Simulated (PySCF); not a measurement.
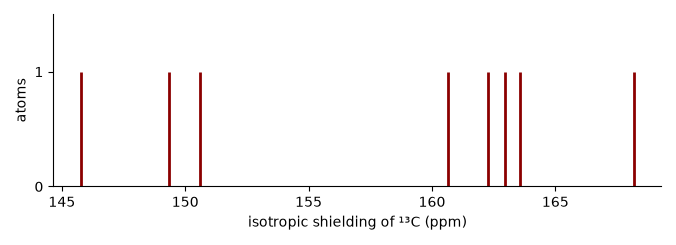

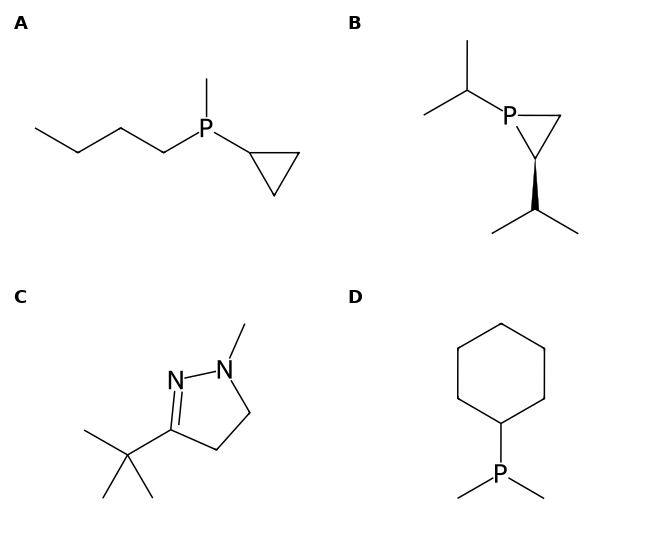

The sticks are computed shieldings of one of the molecules, for one fixed geometry (GFN2-xTB) with near-equal lines merged to their mean. Low shielding means a high chemical shift. Method: GIAO PBE0/pcSseg-1 NMR shielding, non-relativistic, gas phase (PySCF 2.14.0).

Question: Match the spectrum to a structure.

Answer: B, `CC(C)[C@@H]1CP1C(C)C`. Its 8 C atoms give lines at 145.8, 149.3, 150.6, 160.6, 162.3, 163.0, 163.5, 168.2 ppm.

The geometry is semi-empirical. Around P such bond lengths and angles can be off by a tenth of an ångström or more and by several degrees, and values that hang on the shape move with them.

Timing: 4 timed runs behind this (PBE0/pcSseg-1 NMR shielding; inputs of 26 atoms) took 2.5 to 3.3 min of wall time each, on one thread (processor not recorded).
